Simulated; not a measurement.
**Run report: H2Te (charge +1), geometry relaxation**

The run: geometry relaxation of H2Te, charge +1, multiplicity 2. Method and program: CCSD/LANL2DZ, UHF, core potentials LANL2DZ.

The geometry was optimised with CCSD/LANL2DZ.

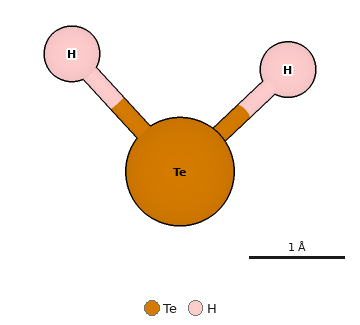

Figure 1. The structure as given in the input (ball-and-stick view, seen at a tilt). Bond lengths as drawn: H–Te 1.69 Å.

The input
```yaml
crystal:
  periodic: [false, false, false]
  atoms:
    - {symbol: Te, position_ang: [0.549989, -0.457885, 0.228886]}
    - {symbol: H, position_ang: [0.159132, 1.182651, 0.184765]}
    - {symbol: H, position_ang: [-0.893196, -0.847946, -0.552899]}
basis:
  gaussian: {orbitals: LANL2DZ.json}
total_charge: 1
magnetization: {spin_polarized: true, initial_magnetization: 1}
correlation: {method: ccsd}
scf: {omitted_lower_state_checks: [cluster_reference]}
relax: {}
```

Run as:
```bash
dft run molecule.yaml --threads 1 --pin off --max-ram 2610MiB --events-out events.jsonl --progress --plain --runs-dir runs
```

Log
```
The last accepted step is kept in runs//last_step.txt (removed where the run ends without a failure and the disk answers)
Functional definition: HF
  name "HF"
  exchange = exact_x
  correlation = 0
these checks for a lower state are left out or cut short: cluster_reference
169 factors; integrals over basis functions are off by at most 2.8e-4 eV
mean field evaluation 1: about -235.7857 eV, gradient 4.4e0 eV
mean field evaluation 2: about -235.7857 eV, gradient 4.4e0 eV
mean field evaluation 4: about -236.0185 eV, gradient 4.7e-1 eV
mean field evaluation 8: about -236.0294 eV, gradient 6.0e-3 eV
mean field -236.02943720 eV, -8.6739218306 hartree, gradient 1.0e-5 eV, S^2 0.765505; 0 other end points of the search recorded, 0 dependent functions left out
reference -236.02943720 eV, -8.6739218306 hartree; 4, 3 occupied and 8, 9 virtual orbitals, 169 factors
second order -1.03438392 eV of doubles, -0.00000000 eV of singles
cycle   1  -1.33105162 eV  change   -3.0e-1 eV  update   5.4e-2
cycle   2  -1.51343518 eV  change   -1.8e-1 eV  update   2.4e-2
cycle   3  -1.52479636 eV  change   -1.1e-2 eV  update   7.3e-3
cycle   4  -1.52911307 eV  change   -4.3e-3 eV  update   3.0e-3
cycle   5  -1.52907375 eV  change    3.9e-5 eV  update   1.1e-3
cycle   6  -1.52916472 eV  change   -9.1e-5 eV  update   4.1e-4
cycle   7  -1.52944412 eV  change   -2.8e-4 eV  update   1.1e-4
cycle   8  -1.52938327 eV  change    6.1e-5 eV  update   2.4e-5
cycle   9  -1.52939695 eV  change   -1.4e-5 eV  update   7.1e-6
cycle  10  -1.52939624 eV  change    7.1e-7 eV  update   1.9e-6
cycle  11  -1.52939655 eV  change   -3.1e-7 eV  update   4.4e-7
the calculation of the forces begins
relax step   1: F+E_penalty+E_count = -237.55883375 eV  Δ(F+E_penalty+E_count) = +0.000e0 eV  max|allowed force component| = 1.311e-2 eV/Å  Δτ_max = 0.0000 Å  (30 SCF iters, accepted)
these checks for a lower state are left out or cut short: starts, cluster_reference, orbital_swaps, neighbouring_geometries, increment
169 factors; integrals over basis functions are off by at most 2.8e-4 eV
mean field evaluation 16: about -236.0294 eV, gradient 3.8e-2 eV
mean field -236.02938831 eV, -8.6739200339 hartree, gradient 1.8e-6 eV, S^2 0.765459; 0 other end points of the search recorded, 0 dependent functions left out
reference -236.02938831 eV, -8.6739200339 hartree; 4, 3 occupied and 8, 9 virtual orbitals, 169 factors
second order -1.03406290 eV of doubles, -0.00000000 eV of singles
cycle   1  -1.33077729 eV  change   -3.0e-1 eV  update   5.4e-2
cycle   2  -1.51340085 eV  change   -1.8e-1 eV  update   2.4e-2
cycle   3  -1.52472927 eV  change   -1.1e-2 eV  update   7.3e-3
cycle   4  -1.52905012 eV  change   -4.3e-3 eV  update   3.0e-3
cycle   5  -1.52901684 eV  change    3.3e-5 eV  update   1.1e-3
cycle   6  -1.52910502 eV  change   -8.8e-5 eV  update   4.1e-4
cycle   7  -1.52938670 eV  change   -2.8e-4 eV  update   1.1e-4
cycle   8  -1.52932577 eV  change    6.1e-5 eV  update   2.4e-5
cycle   9  -1.52933933 eV  change   -1.4e-5 eV  update   7.1e-6
cycle  10  -1.52933860 eV  change    7.3e-7 eV  update   1.9e-6
cycle  11  -1.52933894 eV  change   -3.4e-7 eV  update   4.5e-7
the calculation of the forces begins
relax step   2: F+E_penalty+E_count = -237.55872725 eV  Δ(F+E_penalty+E_count) = +1.065e-4 eV  max|allowed force component| = 2.195e-2 eV/Å  Δτ_max = 0.0082 Å  (28 SCF iters, rejected (line search))
these checks for a lower state are left out or cut short: starts, cluster_reference, orbital_swaps, neighbouring_geometries, increment
169 factors; integrals over basis functions are off by at most 2.8e-4 eV
mean field -236.02901333 eV, -8.6739062537 hartree, gradient 6.9e-7 eV, S^2 0.765531; 0 other end points of the search recorded, 0 dependent functions left out
reference -236.02901333 eV, -8.6739062537 hartree; 4, 3 occupied and 8, 9 virtual orbitals, 169 factors
second order -1.03449813 eV of doubles, -0.00000000 eV of singles
cycle   1  -1.33127964 eV  change   -3.0e-1 eV  update   5.4e-2
cycle   2  -1.51387224 eV  change   -1.8e-1 eV  update   2.4e-2
cycle   3  -1.52524651 eV  change   -1.1e-2 eV  update   7.3e-3
cycle   4  -1.52957276 eV  change   -4.3e-3 eV  update   3.1e-3
cycle   5  -1.52953691 eV  change    3.6e-5 eV  update   1.1e-3
cycle   6  -1.52962683 eV  change   -9.0e-5 eV  update   4.1e-4
cycle   7  -1.52990808 eV  change   -2.8e-4 eV  update   1.1e-4
cycle   8  -1.52984692 eV  change    6.1e-5 eV  update   2.4e-5
cycle   9  -1.52986057 eV  change   -1.4e-5 eV  update   7.1e-6
cycle  10  -1.52985976 eV  change    8.1e-7 eV  update   1.9e-6
cycle  11  -1.52986014 eV  change   -3.9e-7 eV  update   4.5e-7
the calculation of the forces begins
mean field evaluation 32: about -236.0290 eV, gradient 6.9e-7 eV
relax step   3: F+E_penalty+E_count = -237.55887348 eV  Δ(F+E_penalty+E_count) = -3.972e-5 eV  max|allowed force component| = 1.047e-3 eV/Å  Δτ_max = 0.0027 Å  (22 SCF iters, accepted)
these checks for a lower state are left out or cut short: cluster_reference
169 factors; integrals over basis functions are off by at most 2.8e-4 eV
mean field -236.02901333 eV, -8.6739062537 hartree, gradient 6.9e-7 eV, S^2 0.765531; 1 other end points of the search recorded, 0 dependent functions left out
reference -236.02901333 eV, -8.6739062537 hartree; 4, 3 occupied and 8, 9 virtual orbitals, 169 factors
second order -1.03449813 eV of doubles, -0.00000000 eV of singles
cycle   1  -1.33127964 eV  change   -3.0e-1 eV  update   5.4e-2
cycle   2  -1.51387224 eV  change   -1.8e-1 eV  update   2.4e-2
cycle   3  -1.52524651 eV  change   -1.1e-2 eV  update   7.3e-3
cycle   4  -1.52957276 eV  change   -4.3e-3 eV  update   3.1e-3
cycle   5  -1.52953691 eV  change    3.6e-5 eV  update   1.1e-3
cycle   6  -1.52962683 eV  change   -9.0e-5 eV  update   4.1e-4
cycle   7  -1.52990808 eV  change   -2.8e-4 eV  update   1.1e-4
cycle   8  -1.52984692 eV  change    6.1e-5 eV  update   2.4e-5
cycle   9  -1.52986057 eV  change   -1.4e-5 eV  update   7.1e-6
cycle  10  -1.52985976 eV  change    8.1e-7 eV  update   1.9e-6
cycle  11  -1.52986014 eV  change   -3.9e-7 eV  update   4.5e-7
```

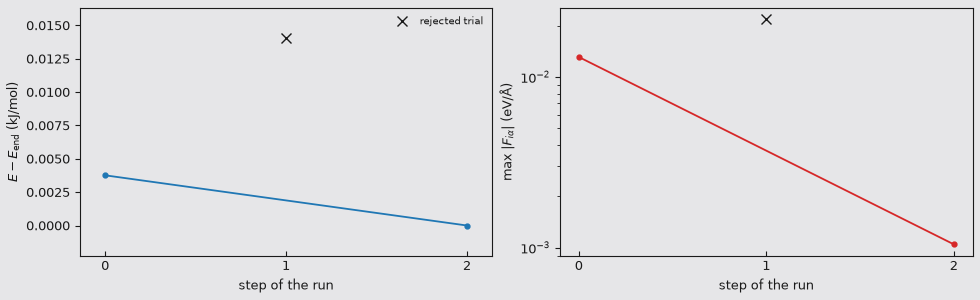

Figure 2. Progress of the relaxation, step by step (the first geometry is step 0 here and step 1 in the log). No atom moves by more than 0.005 Å after the best rigid fit. After 2 geometry steps the energy has fallen by next to nothing (0.0 kJ/mol). Largest force component: 0.013 eV/Å at the start, 0.001 eV/Å at the end. The line search rejected the trial step at point 1 (counted from 0) and went back.

```
the calculation of the forces begins
Total energy: -237.55887348 eV, -8.7301275770 hartree
Atom 0 at     0.549135    -0.457308     0.228501 Å, force    -0.001047     0.000713    -0.000471 eV/Å
Atom 1 at     0.160725     1.184617     0.185775 Å, force     0.000557    -0.000291     0.000259 eV/Å
Atom 2 at    -0.893935    -0.850489    -0.553524 Å, force     0.000489    -0.000422     0.000212 eV/Å
Dipole moment:    -0.179445     0.122349    -0.080807 e Å
Checks for a lower state left out: cluster_reference
```

Trajectory as extended XYZ (Å, eV, eV/Å), 3 frames, from step=1 to step=3
```
3
Properties=species:S:1:pos:R:3:forces:R:3 step=1 energy=-237.55883
Te    0.5500   -0.4579    0.2289    0.0011  -0.0009   0.0005
H     0.1591    1.1827    0.1848    0.0059   0.0131   0.0043
H    -0.8932   -0.8479   -0.5529   -0.0070  -0.0122  -0.0048
3
Properties=species:S:1:pos:R:3:forces:R:3 step=2 energy=-237.55873 accepted=F
Te    0.5467   -0.4556    0.2274    0.0143  -0.0097   0.0064
H     0.1642    1.1882    0.1879   -0.0160  -0.0123  -0.0094
H    -0.8950   -0.8557   -0.5546    0.0017   0.0220   0.0030
3
Properties=species:S:1:pos:R:3:forces:R:3 step=3 energy=-237.55887
Te    0.5491   -0.4573    0.2285   -0.0010   0.0007  -0.0005
H     0.1607    1.1846    0.1858    0.0006  -0.0003   0.0003
H    -0.8939   -0.8505   -0.5535    0.0005  -0.0004   0.0002
```

Summary

```json
{"quantity": "outcome", "value": "converged"}
{"quantity": "total energy", "value": "−8.730128 hartree"}
{"quantity": "SCF energy", "value": "−8.673906 hartree"}
{"quantity": "MP2 energy", "value": "−8.711923 hartree"}
{"quantity": "CCSD energy", "value": "−8.730128 hartree"}
{"quantity": "correlation energy", "value": "−0.056221 hartree"}
{"quantity": "basis functions", "value": "12"}
{"quantity": "largest force", "value": "0.001 eV/Å"}
{"quantity": "T1 diagnostic", "value": "0.012"}
{"quantity": "⟨S²⟩", "value": "0.766"}
{"quantity": "SCF solution under orbital rotations", "value": "stable"}
{"quantity": "hardware", "value": "1 thread of Arm Neoverse V1, 24 GiB of memory available, shared host"}
{"quantity": "wall time", "value": "0.62 s"}
{"quantity": "peak memory", "value": "0.089 GiB"}
```
